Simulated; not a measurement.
**Al₃₀Cu: nudged elastic band (part 1 of 3)**

Al₃₀Cu (defect cell, 31 atoms in the cell), computed with DFT PBE, scalar-relativistic, plane waves, PAW, PAW set soft_1, no spin polarisation.

It belongs to a series of runs on one base structure; here: band between the two ends.

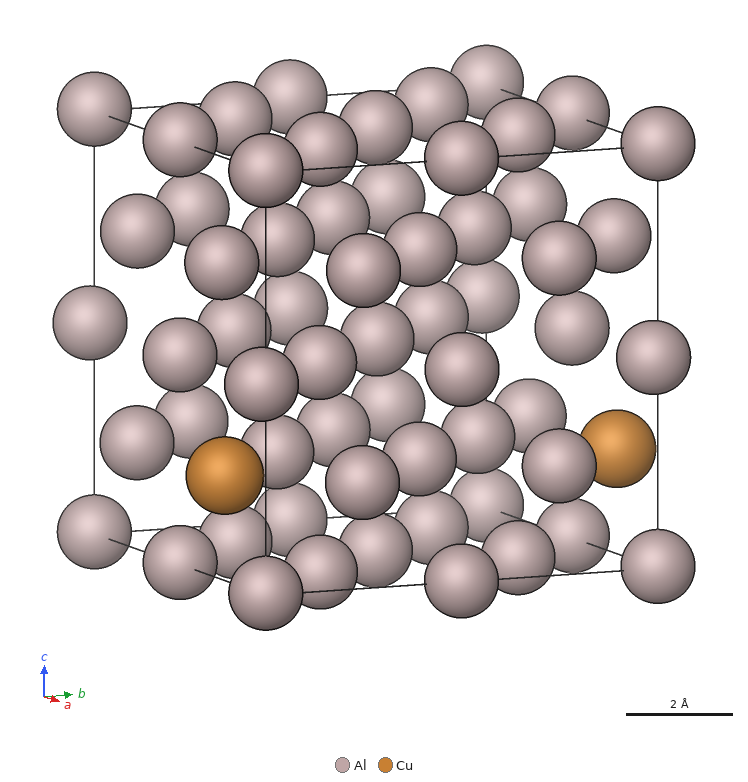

**Figure 1.** The starting structure (spheres-only view of the cell of the calculation, seen slightly off an axis). An atom can appear more than once, as a periodic image.

### The input
```yaml
crystal:
  lattice:
    - [8.1, 0.0, 0.0]
    - [0.0, 8.1, 0.0]
    - [0.0, 0.0, 8.1]
  atoms:
    - { symbol: Al, position: [0.49961762, 0.00065041, 0.0047027] }
    - { symbol: Al, position: [0.74959302, 0.24903433, 0.00266327] }
    - { symbol: Cu, position: [0.74991025, 0.00520201, 0.24638868] }
    - { symbol: Al, position: [-0.00081059, 0.00067618, 0.00456813] }
    - { symbol: Al, position: [0.24953516, 0.24990901, 0.00218237] }
    - { symbol: Al, position: [0.49838902, 0.49906809, 0.0021349] }
    - { symbol: Al, position: [0.74951289, 0.75302294, 0.00455986] }
    - { symbol: Al, position: [0.249798, -8.816e-05, 0.25176861] }
    - { symbol: Al, position: [0.50014757, 0.24687187, 0.25068575] }
    - { symbol: Al, position: [0.74948382, 0.50134516, 0.25419673] }
    - { symbol: Al, position: [0.51148758, -0.00512749, 0.49783533] }
    - { symbol: Al, position: [0.74947038, 0.24698571, 0.49853194] }
    - { symbol: Al, position: [0.74961746, -0.00255527, 0.75066281] }
    - { symbol: Al, position: [0.00068197, 0.49892106, 0.00215138] }
    - { symbol: Al, position: [0.24949999, 0.74993111, 0.00382217] }
    - { symbol: Al, position: [-0.00078576, 0.24705666, 0.25072736] }
    - { symbol: Al, position: [0.24957049, 0.49993664, 0.25059918] }
    - { symbol: Al, position: [0.51174698, 0.75430843, 0.25660063] }
    - { symbol: Al, position: [-0.01257878, -0.00530236, 0.49750862] }
    - { symbol: Al, position: [0.24953074, 0.2474528, 0.50148732] }
    - { symbol: Al, position: [0.5015886, 0.50186413, 0.50174963] }
    - { symbol: Al, position: [0.24945511, 0.00117979, 0.75233169] }
    - { symbol: Al, position: [0.49872445, 0.24931556, 0.75258091] }
    - { symbol: Al, position: [0.74956465, 0.50255276, 0.74949368] }
    - { symbol: Al, position: [-0.01238146, 0.7541195, 0.25627496] }
    - { symbol: Al, position: [-0.00284014, 0.50192903, 0.50168953] }
    - { symbol: Al, position: [0.24947693, 0.75037066, 0.50147829] }
    - { symbol: Al, position: [0.00048905, 0.24928462, 0.75242926] }
    - { symbol: Al, position: [0.24955841, 0.49868934, 0.75269938] }
    - { symbol: Al, position: [0.50164135, 0.74983994, 0.74938127] }
    - { symbol: Al, position: [-0.00247297, 0.74968466, 0.74939628] }
basis:
  ecutwfc: 420.0
kpoints:
  mp_grid: { grid: [3, 3, 3] }
hamiltonian:
  xc: pbe
  pseudopotentials: { kind: paw, paw: { folder: soft_1 } }
scf:
  occupations: { method: gaussian, width: 0.15 }
  lower_state_search: "off"
neb:
  images: 5
  f_tol: 0.05
  initial_path: idpp
  max_iterations: 30
  optimiser: lbfgs
  spring: 1.0
  final_atoms:
    - { symbol: Al, position: [0.50250167, 0.00027306, 0.00225765] }
    - { symbol: Al, position: [0.75, 0.24756268, 0.00243732] }
    - { symbol: Cu, position: [0.75, -0.25449491, 0.50449491] }
    - { symbol: Al, position: [-0.00250167, 0.00027306, 0.00225765] }
    - { symbol: Al, position: [0.25, 0.25100234, -0.00100234] }
    - { symbol: Al, position: [0.49879024, 0.50052642, -0.00069309] }
    - { symbol: Al, position: [0.75, 0.75292191, 0.00181369] }
    - { symbol: Al, position: [0.25, -0.0001933, 0.2501933] }
    - { symbol: Al, position: [0.50250167, 0.24774235, 0.24972694] }
    - { symbol: Al, position: [0.75, 0.50336872, 0.25374251] }
    - { symbol: Al, position: [0.51103038, -0.0040399, 0.49499934] }
    - { symbol: Al, position: [0.75, 0.24818631, 0.49707809] }
    - { symbol: Al, position: [0.75, -0.00374251, 0.74663128] }
    - { symbol: Al, position: [0.00120976, 0.50052642, -0.00069309] }
    - { symbol: Al, position: [0.25, 0.74901429, -0.00063008] }
    - { symbol: Al, position: [-0.00250167, 0.24774235, 0.24972694] }
    - { symbol: Al, position: [0.25, 0.50178501, 0.25058066] }
    - { symbol: Al, position: [0.51103038, 0.75500066, 0.2540399] }
    - { symbol: Al, position: [-0.01103038, -0.0040399, 0.49499934] }
    - { symbol: Al, position: [0.25, 0.25063008, 0.50098571] }
    - { symbol: Al, position: [0.50078562, 0.50331654, 0.50144874] }
    - { symbol: Al, position: [0.25, -0.00058066, 0.74821499] }
    - { symbol: Al, position: [0.49879024, 0.25069309, 0.74947358] }
    - { symbol: Al, position: [0.75, 0.50044371, 0.74955629] }
    - { symbol: Al, position: [-0.01103038, 0.75500066, 0.2540399] }
    - { symbol: Al, position: [-0.00078562, 0.50331654, 0.50144874] }
    - { symbol: Al, position: [0.25, 0.74955541, 0.50044459] }
    - { symbol: Al, position: [0.00120976, 0.25069309, 0.74947358] }
    - { symbol: Al, position: [0.25, 0.50041396, 0.74958604] }
    - { symbol: Al, position: [0.50078562, 0.74855126, 0.74668346] }
    - { symbol: Al, position: [-0.00078562, 0.74855126, 0.74668346] }
  order_check: true
```

Launch command:
```bash
dft run input.yaml --threads 4 --pin off --max-ram 10240MiB --backend cpu --events-out ev --progress --plain --runs-dir out
```

### The program's output
```
Warning: neb: disabling space-group detection — the band's intermediate images generally break the endpoint symmetry, so no spatial operation reduces the k-mesh or symmetrises the density, except that a semilocal band can use its path's symmetry ahead of convergence; time reversal is kept, so that k and −k are solved as one point where they differ and the mesh holds both, and exact exchange and, on two spinor components, a DFT+U term hold to it where the run has them: on two components no moment then forms, and a state that bears one, which a typed moment (crystal.atoms[].spin; refused beside efield: under a hybrid functional) reaches, can lie lower, under hf by electronvolts; crystal.symmetry.detect: false (a key that needs symmetry detection or time reversal refuses this as the deck is read) with time_reversal: false beside it drops time reversal too
Engine: dft, aarch64-unknown-linux-gnu
Pseudopotentials: kind: paw
Pseudopotential: Al, paw, valence charge 3, recommended cutoff 420 eV (normal), [file]
Pseudopotential: Cu, paw, valence charge 19, recommended cutoff 420 eV (normal), [file]
Functional definition: PBE
  parameter kappa = 0.804
  parameter beta = 0.06672455060314922
  exchange = pbe_x(kappa = kappa, mu = beta*pi^2/3)
  correlation = pbe_c(beta = beta)
parallel-image band execution: 4 concurrent image workers
NEB image 0
Crystal: 31 atoms, lattice volume = 531.441 Å³
Basis set: ecut = 420 eV, 10395 PW (Γ), exchange–correlation on 120×120×120 points (8 copies of the dense FFT grid, shifted against one another)
Bands: 86, of which v1, the nominal top of the filled ones, is band 55 counted from 1 (54 counted from 0)
Symmetry: 1 space group operations
k-points: 14 of 27 (time reversal used)
Non-local potential: Al, projectors of the file, l = 0: 2, l = 1: 2, l = 2: 1
Non-local potential: Cu, projectors of the file, l = 0: 3, l = 1: 2, l = 2: 3, l = 3: 1
PAW form: soft (Blöchl's): semilocal exchange-correlation on the pseudo side does not see the compensation charge
PAW one-centre angular grid: Al, 110 points (default); XC on 64 Gauss nodes
PAW one-centre angular grid: Cu, 590 points (default); XC on 64 Gauss nodes
Initial density: superposition of atomic densities (chi_scale 0.1, normalization cell, long waves kept (reshape's long-wave potential 0.10 eV rms))
Initial wavefunctions: pseudopotential atomic-orbital guess
Functional: x = pbe(κ = 0.804, μ = 0.2195149727645171), c = pbe(β = 0.06672455060314922)
SCF iter   1: F=—  HF=-22778.736006 eV  |F-HF|=—  |Δ(HF+E_count)|=         —  Δρ=4.19e-1  dr2=1.01e3  ethr=3.10e-3  ⟨swp⟩=7.4  Hψ=5942  notcnv=0
preconditioner: auto → Kerker (q_TF=auto, 2.095 Å⁻¹)  [metal: Δε(μ)=0.050 eV  Ē_g=6.615 eV  σ=0.150 eV  W_gap=0.19  n_scr=80 (ndim 8)  ℏωp=16.2 eV  f_vac=0.000  D(μ)=10.72/eV (n_scr^D=80)]
SCF iter   2: F=—  HF=-22757.054247 eV  |F-HF|=—  |Δ(HF+E_count)|=    2.17e1  Δρ=8.66e-2  dr2=2.10e1  ethr=3.10e-3  ⟨swp⟩=3.4  Hψ=3276  notcnv=0  defer=237
SCF iter   3: F=—  HF=-22750.190132 eV  |F-HF|=—  |Δ(HF+E_count)|=    6.86e0  Δρ=2.78e-2  dr2=3.08e0  ethr=3.10e-3  ⟨swp⟩=3.0  Hψ=2502  notcnv=0  defer=280
SCF iter   4: F=—  HF=-22750.179761 eV  |F-HF|=—  |Δ(HF+E_count)|=   1.04e-2  Δρ=1.86e-2  dr2=1.55e0  ethr=2.83e-3  ⟨swp⟩=1.1  Hψ=1390  notcnv=0  defer=280
SCF iter   5: F=—  HF=-22750.053692 eV  |F-HF|=—  |Δ(HF+E_count)|=   1.26e-1  Δρ=9.11e-3  dr2=4.72e-1  ethr=1.42e-3  ⟨swp⟩=1.2  Hψ=1095  notcnv=0  defer=280
SCF iter   6: F=—  HF=-22750.003822 eV  |F-HF|=—  |Δ(HF+E_count)|=   4.99e-2  Δρ=2.53e-3  dr2=6.60e-2  ethr=4.33e-4  ⟨swp⟩=2.0  Hψ=1134  notcnv=0  defer=279
SCF iter   7: F=—  HF=-22749.996009 eV  |F-HF|=—  |Δ(HF+E_count)|=   7.81e-3  Δρ=6.10e-4  dr2=2.17e-3  ethr=6.05e-5  ⟨swp⟩=2.0  Hψ=1600  notcnv=0  defer=279
SCF iter   8: F=—  HF=-22749.996557 eV  |F-HF|=—  |Δ(HF+E_count)|=   5.48e-4  Δρ=1.76e-4  dr2=1.67e-4  ethr=1.99e-6  ⟨swp⟩=2.0  Hψ=1387  notcnv=0  defer=279
SCF iter   9: F=—  HF=-22749.996563 eV  |F-HF|=—  |Δ(HF+E_count)|=   6.38e-6  Δρ=1.02e-4  dr2=7.21e-5  ethr=1.53e-7  ⟨swp⟩=1.4  Hψ=959  notcnv=0  defer=279
SCF iter  10: F=—  HF=-22749.996380 eV  |F-HF|=—  |Δ(HF+E_count)|=   1.83e-4  Δρ=9.42e-6  dr2=1.30e-6  ethr=6.61e-8  ⟨swp⟩=2.0  Hψ=1198  notcnv=0  defer=279
SCF iter  11: F=—  HF=-22749.996380 eV  |F-HF|=—  |Δ(HF+E_count)|=   1.14e-7  Δρ=4.85e-6  dr2=1.58e-7  ethr=1.19e-9  ⟨swp⟩=2.0  Hψ=1514  notcnv=0  defer=279
SCF iter  12: F=-22749.996380 eV  HF=-22749.996380 eV  |F-HF|=2.08e-9  |Δ(HF+E_count)|=   1.66e-8  Δρ=6.56e-7  dr2=4.44e-9  ethr=9.17e-11  ⟨swp⟩=4.0  Hψ=3058  notcnv=0
SCF 1 converged in 12 iterations: F = -22749.996380 eV  dr2 = 4.44e-9
  greatest PAW one-centre occupation: 1.000 electrons in one spin orbital (limit 2), on the Cu atom at site 2 (counted from 0), in its partial waves of l = 0
NSCF: frozen V_eff on 14 k-points
NEB image 6
SCF iter   1: F=—  HF=-22778.763982 eV  |F-HF|=—  |Δ(HF+E_count)|=         —  Δρ=4.19e-1  dr2=1.01e3  ethr=3.10e-3  ⟨swp⟩=7.3  Hψ=5913  notcnv=0
preconditioner: auto → Kerker (q_TF=auto, 2.095 Å⁻¹)  [metal: Δε(μ)=0.048 eV  Ē_g=6.615 eV  σ=0.150 eV  W_gap=0.18  n_scr=80 (ndim 8)  ℏωp=16.2 eV  f_vac=0.000  D(μ)=10.73/eV (n_scr^D=80)]
SCF iter   2: F=—  HF=-22757.116885 eV  |F-HF|=—  |Δ(HF+E_count)|=    2.16e1  Δρ=8.69e-2  dr2=2.11e1  ethr=3.10e-3  ⟨swp⟩=3.4  Hψ=3276  notcnv=0  defer=237
SCF iter   3: F=—  HF=-22750.195089 eV  |F-HF|=—  |Δ(HF+E_count)|=    6.92e0  Δρ=2.81e-2  dr2=3.13e0  ethr=3.10e-3  ⟨swp⟩=3.0  Hψ=2506  notcnv=0  defer=278
SCF iter   4: F=—  HF=-22750.183183 eV  |F-HF|=—  |Δ(HF+E_count)|=   1.19e-2  Δρ=1.88e-2  dr2=1.57e0  ethr=2.87e-3  ⟨swp⟩=1.1  Hψ=1390  notcnv=0  defer=279
SCF iter   5: F=—  HF=-22750.055044 eV  |F-HF|=—  |Δ(HF+E_count)|=   1.28e-1  Δρ=9.17e-3  dr2=4.79e-1  ethr=1.44e-3  ⟨swp⟩=1.2  Hψ=1097  notcnv=0  defer=279
SCF iter   6: F=—  HF=-22750.004395 eV  |F-HF|=—  |Δ(HF+E_count)|=   5.06e-2  Δρ=2.53e-3  dr2=6.65e-2  ethr=4.40e-4  ⟨swp⟩=2.0  Hψ=1165  notcnv=0  defer=279
SCF iter   7: F=—  HF=-22749.996436 eV  |F-HF|=—  |Δ(HF+E_count)|=   7.96e-3  Δρ=6.17e-4  dr2=2.22e-3  ethr=6.10e-5  ⟨swp⟩=2.0  Hψ=1542  notcnv=0  defer=279
SCF iter   8: F=—  HF=-22749.996988 eV  |F-HF|=—  |Δ(HF+E_count)|=   5.52e-4  Δρ=1.74e-4  dr2=1.64e-4  ethr=2.04e-6  ⟨swp⟩=2.0  Hψ=1423  notcnv=0  defer=279
SCF iter   9: F=—  HF=-22749.996997 eV  |F-HF|=—  |Δ(HF+E_count)|=   8.63e-6  Δρ=1.02e-4  dr2=7.21e-5  ethr=1.51e-7  ⟨swp⟩=1.4  Hψ=959  notcnv=0  defer=279
SCF iter  10: F=—  HF=-22749.996797 eV  |F-HF|=—  |Δ(HF+E_count)|=   2.00e-4  Δρ=9.91e-6  dr2=1.33e-6  ethr=6.61e-8  ⟨swp⟩=2.0  Hψ=1197  notcnv=0  defer=279
SCF iter  11: F=—  HF=-22749.996797 eV  |F-HF|=—  |Δ(HF+E_count)|=   1.15e-7  Δρ=4.75e-6  dr2=1.50e-7  ethr=1.22e-9  ⟨swp⟩=2.0  Hψ=1514  notcnv=0  defer=279
SCF iter  12: F=-22749.996797 eV  HF=-22749.996797 eV  |F-HF|=2.09e-9  |Δ(HF+E_count)|=   1.59e-8  Δρ=6.39e-7  dr2=4.33e-9  ethr=9.17e-11  ⟨swp⟩=4.0  Hψ=3062  notcnv=0
SCF 2 converged in 12 iterations: F = -22749.996797 eV  dr2 = 4.33e-9
NSCF: frozen V_eff on 14 k-points
NEB end point (image 0): max|allowed force component| = 2.413e-2 eV/Å (the criterion of neb.relax_end_points is 1.000e-2)
NEB end point (image 6): max|allowed force component| = 1.285e-2 eV/Å (the criterion of neb.relax_end_points is 1.000e-2)
[...]
NEB image 1
preconditioner: auto → Kerker (q_TF=auto, 2.095 Å⁻¹)  [metal: Δε(μ)=0.033 eV  Ē_g=6.623 eV  σ=0.150 eV  W_gap=0.12  n_scr=80 (ndim 8)  ℏωp=16.2 eV  f_vac=0.000  D(μ)=10.83/eV (n_scr^D=80)]
NEB image 2
preconditioner: auto → Kerker (q_TF=auto, 2.095 Å⁻¹)  [metal: Δε(μ)=0.012 eV  Ē_g=6.608 eV  σ=0.150 eV  W_gap=0.05  n_scr=80 (ndim 8)  ℏωp=16.2 eV  f_vac=0.000  D(μ)=11.64/eV (n_scr^D=80)]
NEB image 3
preconditioner: auto → Kerker (q_TF=auto, 2.095 Å⁻¹)  [metal: Δε(μ)=0.017 eV  Ē_g=6.596 eV  σ=0.150 eV  W_gap=0.06  n_scr=80 (ndim 8)  ℏωp=16.2 eV  f_vac=0.000  D(μ)=11.63/eV (n_scr^D=80)]
NEB image 4
preconditioner: auto → Kerker (q_TF=auto, 2.095 Å⁻¹)  [metal: Δε(μ)=0.012 eV  Ē_g=6.608 eV  σ=0.150 eV  W_gap=0.04  n_scr=80 (ndim 8)  ℏωp=16.2 eV  f_vac=0.000  D(μ)=11.64/eV (n_scr^D=80)]
NEB image 5
preconditioner: auto → Kerker (q_TF=auto, 2.095 Å⁻¹)  [metal: Δε(μ)=0.020 eV  Ē_g=6.621 eV  σ=0.150 eV  W_gap=0.07  n_scr=80 (ndim 8)  ℏωp=16.2 eV  f_vac=0.000  D(μ)=10.83/eV (n_scr^D=80)]
NEB iter   1: max|band force component| = 6.644e-1 eV/Å  barrier→ = 0.5599 eV  barrier← = 0.5603 eV  Δτ_max = 0.0104 Å  (84 SCF iters)
NEB image 1
Initial density: handed on by an earlier stage of this run
Initial wavefunctions: those handed on with the density
preconditioner: auto → Kerker (q_TF=auto, 2.095 Å⁻¹)  [metal: Δε(μ)=0.041 eV  Ē_g=6.530 eV  σ=0.150 eV  W_gap=0.15  n_scr=80 (ndim 8)  ℏωp=16.2 eV  f_vac=0.000  D(μ)=9.94/eV (n_scr^D=56)]
NEB image 2
preconditioner: auto → Kerker (q_TF=auto, 2.095 Å⁻¹)  [metal: Δε(μ)=0.101 eV  Ē_g=6.526 eV  σ=0.150 eV  W_gap=0.37  n_scr=80 (ndim 8)  ℏωp=16.2 eV  f_vac=0.000  D(μ)=9.47/eV (n_scr^D=56)]
NEB image 3
preconditioner: auto → Kerker (q_TF=auto, 2.095 Å⁻¹)  [metal: Δε(μ)=0.102 eV  Ē_g=6.525 eV  σ=0.150 eV  W_gap=0.37  n_scr=80 (ndim 8)  ℏωp=16.2 eV  f_vac=0.000  D(μ)=9.04/eV (n_scr^D=56)]
NEB image 4
preconditioner: auto → Kerker (q_TF=auto, 2.095 Å⁻¹)  [metal: Δε(μ)=0.100 eV  Ē_g=6.526 eV  σ=0.150 eV  W_gap=0.36  n_scr=80 (ndim 8)  ℏωp=16.2 eV  f_vac=0.000  D(μ)=9.45/eV (n_scr^D=56)]
NEB image 5
preconditioner: auto → Kerker (q_TF=auto, 2.095 Å⁻¹)  [metal: Δε(μ)=0.041 eV  Ē_g=6.529 eV  σ=0.150 eV  W_gap=0.15  n_scr=80 (ndim 8)  ℏωp=16.2 eV  f_vac=0.000  D(μ)=9.91/eV (n_scr^D=56)]
NEB iter   2: max|band force component| = 5.453e-1 eV/Å  barrier→ = 0.5411 eV  barrier← = 0.5415 eV  Δτ_max = 0.0705 Å  (30 SCF iters)
[... from here on the SCF iterations and repeated set-up lines of each step are left out, up to the last step ...]
NEB image 1
NEB image 2
NEB image 3
NEB image 4
NEB image 5
NEB iter   3: max|band force component| = 9.837e-2 eV/Å  barrier→ = 0.4669 eV  barrier← = 0.4673 eV  CI = image 3  Δτ_max = 0.0016 Å  (33 SCF iters)
NEB image 1
NEB image 2
NEB image 3
NEB image 4
NEB image 5
NEB iter   4: max|band force component| = 9.470e-2 eV/Å  barrier→ = 0.4659 eV  barrier← = 0.4663 eV  CI = image 3  Δτ_max = 0.0543 Å  (30 SCF iters)
NEB image 1
NEB image 2
NEB image 3
NEB image 4
NEB image 5
NEB iter   5: max|band force component| = 3.568e-2 eV/Å  barrier→ = 0.4503 eV  barrier← = 0.4507 eV  CI = image 3  Δτ_max = 0.0157 Å  (33 SCF iters)
NEB image 3
preconditioner: auto → Kerker (q_TF=auto, 2.095 Å⁻¹)  [metal: Δε(μ)=0.076 eV  Ē_g=6.521 eV  σ=0.150 eV  W_gap=0.28  n_scr=80 (ndim 8)  ℏωp=16.2 eV  f_vac=0.000  D(μ)=8.79/eV (n_scr^D=32)]
NEB image 1
NSCF: frozen V_eff on 14 k-points
NEB image 2
NSCF: frozen V_eff on 14 k-points
NEB image 4
NSCF: frozen V_eff on 14 k-points
NEB image 5
NSCF: frozen V_eff on 14 k-points
NEB image 3
NSCF: frozen V_eff on 14 k-points
the band table was solved once a step of the walk had ended and its energy, with any forces and stress, was formed, with the checks that follow a solve (5443 applications of the Hamiltonian). They found nothing against the state; the energy, forces and stress were not computed again (output.eigenvalues in the input reference)
```

Timing: the PBE path search behind this (31 atoms in its input) took 20 min on 4 threads of Arm Neoverse V1, with a peak memory of 4.4 GiB. The host was shared, so the time is rough. The program was a development build.
